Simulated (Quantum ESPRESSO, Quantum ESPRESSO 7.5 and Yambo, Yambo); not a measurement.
# SnS2 (1T monolayer): a self-consistent loop beyond G0W0, cycle by cycle

Wanted: G0W0 and self-consistent gaps of SnS2 (1T monolayer).

Program: Quantum ESPRESSO 7.5 and Yambo 5.3.0. Level of theory: PBE and many-body steps on it, plane waves. Results are calculated unless marked as measured.

### Step 1. Set-up

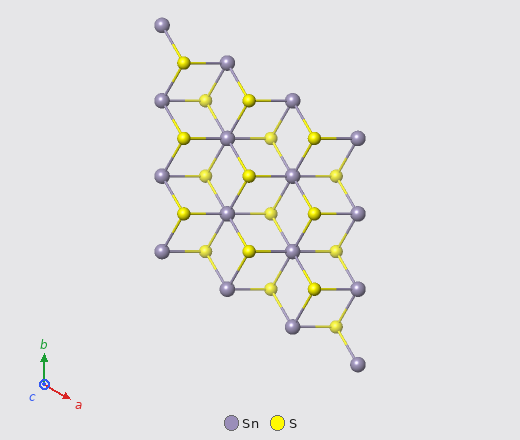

The starting structure, seen from above (tin purple, sulfur yellow). 3×3×1 cells are drawn. Some periodic images of atoms are drawn too.

The cell holds 3 atoms: 1 Sn and 2 S. Its edges and angles: a = 3.705 Å, b = 3.705 Å, c = 15.000 Å, α = 90.0°, β = 90.0°, γ = 120.0°. It derives from  ([{'formula': 'SnS2', 'spacegroup': 164, 'source': 'prototype of the bulk crystal'}]). Vacuum lies along c.

The structure was relaxed with PBE. The runs that relaxed it are not among those shown.

### Step 2. Empty states on the mesh, 6×6×1 mesh, 83 bands

This step: Quantum ESPRESSO 7.5; DFT, PBE, plane waves, norm-conserving pseudopotentials.

The sums over transitions need many empty states on a uniform mesh; this step solves for them.

File pw.in:

```
&control
  calculation = 'nscf'
  prefix = 'x'
  outdir = 'o'
  pseudo_dir = 'pseudo'
/
&system
  ibrav = 0
  nat = 3
  ntyp = 2
  ecutwfc = 84.0
  nbnd = 83
  force_symmorphic = .true.
/
&electrons
  conv_thr = 1e-9
  electron_maxstep = 80
  diago_full_acc = .true.
  diago_thr_init = 5e-6
/
ATOMIC_SPECIES
  Sn 118.71 Sn.upf
  S 32.06 S.upf
CELL_PARAMETERS angstrom
  3.7049653027 -0.0000000002 0.0000000000
  -1.8524826512 3.2085940724 0.0000000000
  0.0000000000 0.0000000000 15.0000000000
ATOMIC_POSITIONS crystal
  Sn 0.0000000000 0.0000000000 0.5000000000
  S 0.3333333333 0.6666666667 0.5986856542
  S 0.6666666667 0.3333333333 0.4013143458
K_POINTS automatic
  6 6 1 0 0 0
```

Command:

```sh
$ OMP_NUM_THREADS=1 mpirun -n 8 pw.x -nk 4 -in pw.in > pw.out
```

What it wrote:

```text
Program PWSCF v.7.5 starts

     This program is part of the open-source Quantum ESPRESSO suite
     for quantum simulation of materials; please cite
         "P. Giannozzi et al., J. Phys.:Condens. Matter 21 395502 (2009);
         "P. Giannozzi et al., J. Phys.:Condens. Matter 29 465901 (2017);
         "P. Giannozzi et al., J. Chem. Phys. 152 154105 (2020);
     in publications or presentations arising from this work. More details at

     Atomic positions and unit cell read from directory:
     o/x.save/

     Message from routine setup:
[...]
27.6513  27.9864  28.1063

          k = 0.0000 0.3849 0.0000 ( 15634 PWs)   bands (ev):

[...]
24.9522  25.3513  25.4340  25.7112  25.8093  25.9825  25.9913  26.5699
    26.9084  27.2308  27.4693  27.5181  27.7539  28.0785  28.4088  28.5305
    28.5430  29.0192  29.4859

          k =-0.0000-0.5774 0.0000 ( 15632 PWs)   bands (ev):

     [... further k-points ...]

     highest occupied, lowest unoccupied level (ev):    -1.4729    0.0902

     XML data file, pseudopotentials, collected wavefunctions

=------------------------------------------------------------------------------=
   JOB DONE.
=------------------------------------------------------------------------------=
```

The job ended after 14 s (8 MPI ranks of Arm Neoverse V2, shared host; peak memory 0.93 GiB; 1.9 min of CPU time).

This step gave:

```yaml
gap: 1.563 eV
k_of_the_valence_top: 0, 0.1667, 0
k_of_the_conduction_bottom: 0, -0.5, 0
least_direct_gap: 1.797 eV
k_points_computed: 7
lowest_point_of_the_top_converged_band_above_the_valence_top: 29.58 eV
```

On this mesh the gap is 1.563 eV.

The density comes from a self-consistent run that is not shown.

### Step 3. Conversion and set-up

This step: Yambo 5.3.0; conversion and set-up on PBE, plane waves, norm-conserving pseudopotentials.

The states are converted to the many-body program's format and the q mesh is built.

Command:

```sh
$ (cd o/x.save; p2y > p2y.log; mv SAVE ../..); yambo > setup.log
```

What it wrote:

```text
 Yambo, version 5.3.0

 [02] CORE Variables Setup
 =========================

  [02.01] Unit cells
  ==================

  Cell kind             :  HCP
  Atoms in the cell     :  Sn  S
  number of Sn atoms    :  1
  number of S  atoms    :  2

  List of atomic masses
  Mass of Sn    :  118.7100
  Mass of S     :  32.06000

  List of atomic coordinates    : [cc]
  Sn1       :   0.00000   0.00000  14.17295  order 1
  S1       : -0.16110E-09   4.0422       16.970      order 2
  S2       :   3.50068   2.02112  11.37561  order 3

[...]
BZ  Q-points                                      :   36

 K/Q-points units:
 rlu = crystal or reduced units; cc = cartesian coordinates; iku = interal k-units

 Q [1]          [rlu]:  0.000000  0.000000  0.000000
 Q [2]          [rlu]: -0.25544E-17  0.16667       0.0000
 Q [3]          [rlu]: -0.51087E-17  0.33333       0.0000
 Q [4]          [rlu]:  0.76631E-17 -0.50000       0.0000
 Q [5]          [rlu]:  0.166667  0.166667  0.000000
 Q [6]          [rlu]:  0.166667  0.333333  0.000000
 Q [7]          [rlu]:  0.333333  0.333333  0.000000

  [03.01] X indexes
  =================

   [03.01.01] Sigma indexes
   ========================

 [06] Game Over & Game summary
```

### Step 4. G0W0

Now the one-shot GW correction: screening in the RPA, then the self-energy of the levels asked for.

This step: G0W0 on PBE, plane waves, norm-conserving pseudopotentials.

File gw1.in:

```
HF_and_locXC
gw0
dyson
ppa
em1d
rim_cut
rim_w
RandQpts= 3000000
RandGvec= 100 RL
CUTGeo= "slab z"
RandGvecW= 9 RL
EXXRLvcs= 84 Ry
VXCRLvcs= 336 Ry
Chimod= "HARTREE"
% BndsRnXp
 1 | 83 |
%
NGsBlkXp= 7 Ry
% LongDrXp
 1 | 1 | 0 |
%
% GbndRnge
 1 | 83 |
%
DysSolver= "n"
ExtendOut
PPAPntXp= 27.21138 eV
% QPkrange
 2 | 2 | 16 | 19 |
 4 | 4 | 16 | 19 |
 1 | 1 | 16 | 19 |
%
```

Command:

```sh
$ OMP_NUM_THREADS=2 mpirun -n 4 yambo -F gw1.in -J gw1 -C gw1 > gw1.log
```

What it wrote:

```text
 Yambo, version 5.3.0

 [02] CORE Variables Setup
 =========================

  [... cell, symmetries and grids as in the set-up ...]

  [02.05] Energies & Occupations
  ==============================

  [X] === General ===
  [X] Electronic Temperature                        :  0.000000  0.000000 [eV K]
  [X] Bosonic    Temperature                        :  0.000000  0.000000 [eV K]
  [X] Finite Temperature mode                       : no
  [X] El. density                                   :  0.19067E+24 [cm-3]
  [X] Fermi Level                                   : -1.472907 [eV]

  [X] === Gaps and Widths ===
  [X] Conduction Band Min                           :  1.563148 [eV]
  [X] Valence Band Max                              :  0.000000 [eV]
  [X] Filled Bands                                  :  17
  [X] Empty Bands                                   :   18   83
  [X] Direct Gap                                    :  1.797267 [eV]
  [X] Direct Gap localized at k                     :   4
  [X] Indirect Gap                                  :  1.563148 [eV]
  [X] Indirect Gap between kpts                     :   2   4
  [X] Last valence band width                       :  0.560806 [eV]
  [X] 1st conduction band width                     :  1.274001 [eV]

 [03] Transferred momenta grid and indexing
 ==========================================

 IBZ Q-points                                      :   7
 BZ  Q-points                                      :   36

 K/Q-points units:
 rlu = crystal or reduced units; cc = cartesian coordinates; iku = interal k-units

 Q [1]          [rlu]:  0.000000  0.000000  0.000000
 Q [2]          [rlu]: -0.25544E-17  0.16667       0.0000
 Q [3]          [rlu]: -0.51087E-17  0.33333       0.0000
 Q [4]          [rlu]:  0.76631E-17 -0.50000       0.0000
 Q [5]          [rlu]:  0.166667  0.166667  0.000000
 Q [6]          [rlu]:  0.166667  0.333333  0.000000
 Q [7]          [rlu]:  0.333333  0.333333  0.000000

 [04] Coloumb potential Random Integration (RIM)
 ===============================================

 Performing RIM of v_slab

  [04.01] RIM initialization
  ==========================

  * Diagonal components only detected *

  8 x (sBL volume)        :  0.045808 [a.u.]
  sBZ random points       :  3000000
  Points outside the sBZ  :  24000829
  RL volume               :  0.206136 [a.u.]
  Integrated volume       :  0.206128 [a.u.]

  [04.02] RIM integrals
  =====================

  Gamma point sphere radius             :  0.040553 [a.u.]
  Points outside the sphere             :  2398884
  [Int_sBZ(q=0) 1/q^2]*(Vol_sBZ)^(-1/3) =:  7.515217
                                 should be <:  7.795600

  Summary of Coulomb integrals for non-metallic bands |Q|[au] RIM/Bare

  Q [1] 0.100000E-4 0.964033 * Q [2] 0.172709 1.009679
  Q [5] 0.299141 1.028084 * Q [3] 0.345418 1.025441
  Q [6] 0.456945 1.018153 * Q [4] 0.518127 1.014935
  Q [7] 0.598282 1.011400
  Non-periodic chartesian directions : none
  Optical renormalization            :  28.34589 [au]
  Polarizability dimension           : length

 [05] Coloumb potential CutOffslab
 =================================

 Cut directionsZ
 Slab Cutoff:Z
 Symmetry test passed : yes

 [06] Dipoles
 ============

  [06.01] Setup: observables and procedures
  =========================================

  [WARNING] [x,Vnl] slows the Dipoles computation. To neglect it rename the ns.kb_pp file

 [07] Dynamic Dielectric Matrix (PPA)
 ====================================

 [WR./gw1//ndb.pp]---------------------------------------------------------------
  Brillouin Zone Q/K grids (IBZ/BZ)                :    7   36    7   36
  RL vectors                                       :  18639 [WF]
  Coulomb cutoff potential                         : slab z
  Electronic Temperature                           :  0.000000 [K]
  Bosonic    Temperature                           :  0.000000 [K]
  PPA    diel. fun.  energies                      : Perdew, Burke & Ernzerhof(X)+Perdew, Burke & Ernzerhof(C)
[...]
Field direction                                  :  0.707107E-5  0.707107E-5   0.00000
  BZ energy Double Grid                            : no
  BZ energy DbGd points                            : 0
  BZ Q point size factor                           : -1.000000
  X Optical Averaged directions                    : none

 [08] Local Exchange-Correlation + Non-Local Fock
 ================================================

 [VXC] Plane waves :  125187
 [EXS] Plane waves :  15665

 QP @ state[ 1 ] K range:  1  2
 QP @ state[ 1 ] b range:  16  19
 QP @ state[ 2 ] K range:   4   4
 QP @ state[ 2 ] b range:  16  19

 [xc] Functional : Perdew, Burke & Ernzerhof(X)+Perdew, Burke & Ernzerhof(C)
 [xc] LIBXC used to calculate xc functional
  PP Number of Atomic Species                      :  2
  NLCC RL compoments                               :  125187
  PP Number of Atomic Species                      :  2
  NLCC RL compoments                               :  125187

 [xc] E_xc :  -22.34428 [Ha]
      E_xc :  -44.68855 [Ry]

  Local XC kind (lXC) : Perdew, Burke & Ernzerhof(X)+Perdew, Burke & Ernzerhof(C)
  Non-Local XC kind (nlXC) : Hartree-Fock

  Corrections @ K [1] :  [eV]
 <16|nlXC|16> = -16.03658 -0.10871E-17 <16|lXC|16> = -13.56240  0.75527E-15
 <17|nlXC|17> = -16.03658 -0.94937E-17 <17|lXC|17> = -13.56240  0.18882E-15
 <18|nlXC|18> = -9.232389 -0.23741E-17 <18|lXC|18> = -12.72253  0.37763E-15
 <19|nlXC|19> = -6.687044  0.16118E-17 <19|lXC|19> = -10.93136  0.37763E-15

  Corrections @ K [2] :  [eV]
 <16|nlXC|16> = -15.66430  0.40290E-17 <16|lXC|16> = -12.40257  0.22992E-29
 <17|nlXC|17> = -15.99624 -0.45740E-17 <17|lXC|17> = -13.50486 -0.47204E-16
[...]
Corrections @ K [4] :  [eV]
[...]
<17|nlXC|17> = -15.98393 -0.10973E-16 <17|lXC|17> = -13.33579  0.25667E-15
 <18|nlXC|18> = -9.005317  0.22963E-18 <18|lXC|18> = -12.41370  0.11956E-28
 <19|nlXC|19> = -6.372516 -0.19049E-17 <19|lXC|19> = -10.74007 -0.59005E-16

 [09] Dyson equation: Newton solver
 ==================================

  [09.01] RIM-W interpolation
  ===========================

  [WARNING] RIM-W works only for 2D semiconductors with slab cutoff
  Found compatible q grid: 2D
  q_min[ 1 ]:  0.16667      0.18334E-11   0.0000     [rlu]
   0.166667  0.083333  0.000000 [iku]
  q_min[ 2 ]:  0.25544E-17  0.16667       0.0000     [rlu]
   0.10389E-10  0.16667       0.0000     [iku]
  G-vectors :   9
  G-vectors loaded:   63
  Number of interpolated frequencies:  2

  Evaluating coefficients q = 0
  Evaluating coefficients q = 0

  [09.02] RIM-W integrals
  =======================

  8 x (sBL volume)        :  0.045808 [a.u.]
  sBZ random points       :  3000000
  Points outside the sBZ  :  24000829
  RL volume               :  0.206136 [a.u.]
  Integrated volume       :  0.206128 [a.u.]

  [09.03] RIM integrals
  =====================

  Comparison between head Wc = W - v averages: < Wc > [au] RIM-W/RIM

   < -Wc [Q = 1] > 0.286734E-1 0.268948E-4 * < -Wc [Q = 2] > 0.005031 0.004855
   < -Wc [Q = 3] > 0.956029E-3 0.938365E-3 * < -Wc [Q = 4] > 0.330003E-3 0.326343E-3
   < -Wc [Q = 5] > 0.001384 0.001356 * < -Wc [Q = 6] > 0.468587E-3 0.463864E-3
   < -Wc [Q = 7] > 0.228113E-3 0.226963E-3

  Comparison between head Wc = W - v averages: < Wc > [au] RIM-W/RIM

   < -Wc [G = 1,G`=0] > 0.286734E-1 0.268948E-4 * < -Wc [G = 2,G`=0] >-0.001882 0.000000
   < -Wc [G = 3,G`=0] >-0.001882 0.000000 * < -Wc [G = 4,G`=0] > 0.764641E-5  0.00000
   < -Wc [G = 5,G`=0] > 0.766454E-5  0.00000 * < -Wc [G = 6,G`=0] > 0.135890E-3  0.00000
   < -Wc [G = 7,G`=0] > 0.135869E-3  0.00000 * < -Wc [G = 8,G`=0] >-0.294439E-4  0.00000
   < -Wc [G = 9,G`=0] >-0.294422E-4  0.00000

 [10] G0W0 (W PPA)
 =================

 [  GW  ] Bands range     :    1   83
 [GW/PPA] G damping       :  0.100000 [eV]

 QP @ state[ 1 ] K range:  1  2
 QP @ state[ 1 ] b range:  16  19
 QP @ state[ 2 ] K range:   4   4
 QP @ state[ 2 ] b range:  16  19

  Sc/G bands                                       :    1   83
  Sc/G damping                                     :  0.100000 ev
  Sc bands terminator                              : no
  Sx RL components                                 :  15665

  QP @ state[ 1 ] K range                          :  1  2
  QP @ state[ 1 ] b range                          :  16  19
  QP @ state[ 2 ] K range                          :   4   4
  QP @ state[ 2 ] b range                          :  16  19
  GF energies kind                                 : Perdew, Burke & Ernzerhof(X)+Perdew, Burke & Ernzerhof(C)
  GF WF`s kind                                     : Perdew, Burke & Ernzerhof(X)+Perdew, Burke & Ernzerhof(C)
  Xs energies kind                                 : Perdew, Burke & Ernzerhof(X)+Perdew, Burke & Ernzerhof(C)
  Xs WF`s kind                                     : Perdew, Burke & Ernzerhof(X)+Perdew, Burke & Ernzerhof(C)

 [14] Game Over & Game summary
```

This step gave:

| Item | Value |
| --- | --- |
| G0W0 gap on the points computed | 3.135 eV |
| starting gap on the mesh | 1.563 eV |
| k of the valence top | 0, 0.1667, 0 |
| k of the conduction bottom | 0, -0.5, 0 |
| least direct G0W0 gap on the computed points | 3.421 eV |
| Z at the valence top | 0.7575 |
| Z at the conduction bottom | 0.7834 |

The gap on the mesh goes from 1.56 eV to 3.14 eV, a correction of +1.57 eV.

### Step 5. evGW0, cycle 1

This step: evGW0 on PBE, plane waves, norm-conserving pseudopotentials.

gw3.in, as its differences from gw1.in of step 4:

```diff
@@ -28,5 +28,4 @@
 % QPkrange
- 2 | 2 | 16 | 19 |
- 4 | 4 | 16 | 19 |
- 1 | 1 | 16 | 19 |
+ 1 | 7 | 10 | 22 |
 %
+GfnQPdb= "E < ./gw2/ndb.QP"
```

Command:

```sh
$ OMP_NUM_THREADS=2 mpirun -n 4 yambo -F gw3.in -J gw3,gw1_W -C gw3 > gw3.log
```

What it wrote:

```text
 Yambo, version 5.3.0

 [02] CORE Variables Setup
 =========================

  [... cell, symmetries and grids as in the set-up ...]

  [02.05] Energies & Occupations
  ==============================

  [X] === General ===
  [X] Electronic Temperature                        :  0.000000  0.000000 [eV K]
  [X] Bosonic    Temperature                        :  0.000000  0.000000 [eV K]
  [X] Finite Temperature mode                       : no
  [X] El. density                                   :  0.19067E+24 [cm-3]
  [X] Fermi Level                                   : -1.472907 [eV]

  [X] === Gaps and Widths ===
  [X] Conduction Band Min                           :  1.563148 [eV]
  [X] Valence Band Max                              :  0.000000 [eV]
  [X] Filled Bands                                  :  17
  [X] Empty Bands                                   :   18   83
  [X] Direct Gap                                    :  1.797267 [eV]
  [X] Direct Gap localized at k                     :   4
  [X] Indirect Gap                                  :  1.563148 [eV]
  [X] Indirect Gap between kpts                     :   2   4
  [X] Last valence band width                       :  0.560806 [eV]
  [X] 1st conduction band width                     :  1.274001 [eV]

 [03] Transferred momenta grid and indexing
 ==========================================

 IBZ Q-points                                      :   7
 BZ  Q-points                                      :   36

 K/Q-points units:
 rlu = crystal or reduced units; cc = cartesian coordinates; iku = interal k-units

 Q [1]          [rlu]:  0.000000  0.000000  0.000000
 Q [2]          [rlu]: -0.25544E-17  0.16667       0.0000
 Q [3]          [rlu]: -0.51087E-17  0.33333       0.0000
[...]
[G+QP] Indirect Gap                               :  3.135292 [eV]
  [G+QP] Indirect Gap between kpts                  :   2   4
  [G+QP] Last valence band width                    :  0.724555 [eV]
  [G+QP] 1st conduction band width                  :  1.416978 [eV]

  [coarse-grid] Minimum Bare Gap        [ev]:  1.563148
  [coarse-grid] Minimum Gap Correction  [ev]:  1.572144

  Eqp @ K [1]
  -119.7753  -78.7285  -78.7285  -78.7260  -19.5261  -19.5261  -19.4955  -19.4739
  -19.47392 -12.62523 -10.96148  -4.87305  -0.98233  -0.48293  -0.48375  -0.09186
  -0.090810  3.883964  5.291990  7.189237  7.189877  6.905241  8.195632  9.601213
[...]
Eqp @ K [2]
[...]
Eqp @ K [3]
[...]
Eqp @ K [4]
[...]
Eqp @ K [5]
[...]
Eqp @ K [6]
[...]
Eqp @ K [7]
[...]
10.91684  12.42330  12.42330  12.54850  12.54850  12.79563  13.93227  13.93227
   14.12520  14.35604  14.35604  14.54650  16.66856  16.66856  17.10497  17.10497

 [08] Dipoles
 ============

  [08.01] Setup: observables and procedures
  =========================================

 [09] Dynamic Dielectric Matrix (PPA)
 ====================================

  Sc/G bands                                       :    1   83
  Sc/G damping                                     :  0.100000 ev
  Sc bands terminator                              : no
  Sx RL components                                 :  15665

  QP @ state[ 1 ] K range                          :   1   7
  QP @ state[ 1 ] b range                          :  10  22
  GF energies kind                                 : Perdew, Burke & Ernzerhof(X)+Perdew, Burke & Ernzerhof(C)+ E < ./gw2/ndb.QP + @E Fit
  GF WF`s kind                                     : Perdew, Burke & Ernzerhof(X)+Perdew, Burke & Ernzerhof(C)
  Xs energies kind                                 : Perdew, Burke & Ernzerhof(X)+Perdew, Burke & Ernzerhof(C)
  Xs WF`s kind                                     : Perdew, Burke & Ernzerhof(X)+Perdew, Burke & Ernzerhof(C)

 [16] Game Over & Game summary
```

Numbers from this step:

```
quasiparticle gap on the mesh                         : 3.326 eV
gap of the density functional on the mesh             : 1.563 eV
k of the valence top                                  : 0, 0.1667, 0
k of the conduction bottom                            : 0, -0.5, 0
least direct quasiparticle gap on the computed points : 3.619 eV
Z at the valence top                                  : 0.7626
Z at the conduction bottom                            : 0.8096
```

Against G0W0 in Yambo (6×6×1 mesh, 83 bands, screening to 95.2 eV, Godby-Needs plasmon pole), the gap moves by +0.190 eV.

The program's own table gives 3.625 eV, which is too large where the input levels are shifted: this version takes Σc at the unshifted level E₀, yet steps from the shifted one. The value above is the Newton step from E₀, E₀ + Z(Σc + Σx − Vxc), rebuilt from the printed columns.

[end of part 1 of 2]

[Paths, hosts, dates, memory and timing lines, banners, echoed tables and standing remarks are left out of the program output.]

[Logs are printed without paths, hosts, clocks, repeated set-up lines and the standing remarks that a program may print on its own settings, such as how far it seeks lower states.]

[Runs of the session that timed out or met a known fault of the program may be left out.]

[Hosts, paths, dates, database ids (printed as entryN), source tags and the programs' standing remarks are cut or masked in the printed files.]
